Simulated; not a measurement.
# Band structure of 2H-MoSe₂ 3 layers, 2H (AA') in an electric field

2H-MoSe₂ 3 layers, 2H (AA'), a = 3.281 Å in the plane. Calculated with the PBE functional (a plane-wave cutoff of 420 eV and 18 × 18 × 1 k-points). The field stands at right angles to the layer. Each panel has its zero at its own valence-band top.

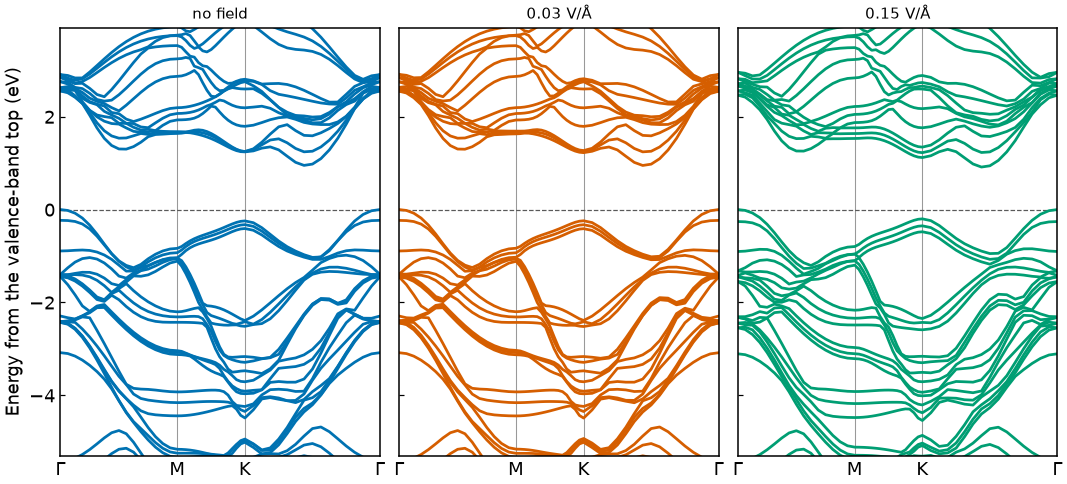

| field | gap on the path (eV) | smallest vertical gap (eV) | valence top | conduction bottom |
| --- | --- | --- | --- | --- |
| no field | 0.95 | 1.49 | Γ | between K and Γ (about 44 % of the way from K) |
| 0.03 V/Å | 0.95 | 1.47 | Γ | between K and Γ (about 44 % of the way from K) |
| 0.15 V/Å | 0.92 | 1.32 | Γ | between K and Γ (about 44 % of the way from K) |

The gap on this path is largest with no field, 0.95 eV, and smallest with 0.15 V/Å, 0.92 eV. Gaps from PBE tend to fall short of measured ones, often by a third or more. The run leaves out spin–orbit coupling, which splits some of these bands by up to a few tenths of an eV.

Run times and hardware (PBE-D4, MoSe2, 9 atoms, k-mesh 18×18×1, cutoff 420 eV), all on 4 threads of Intel Xeon Platinum 8488C (Sapphire Rapids), shared host:

| run | runs | wall time |
| --- | --- | --- |
| SCF, bands and DOS | 1 | 50 s |
| SCF and bands | 2 | 38 to 40 s each |
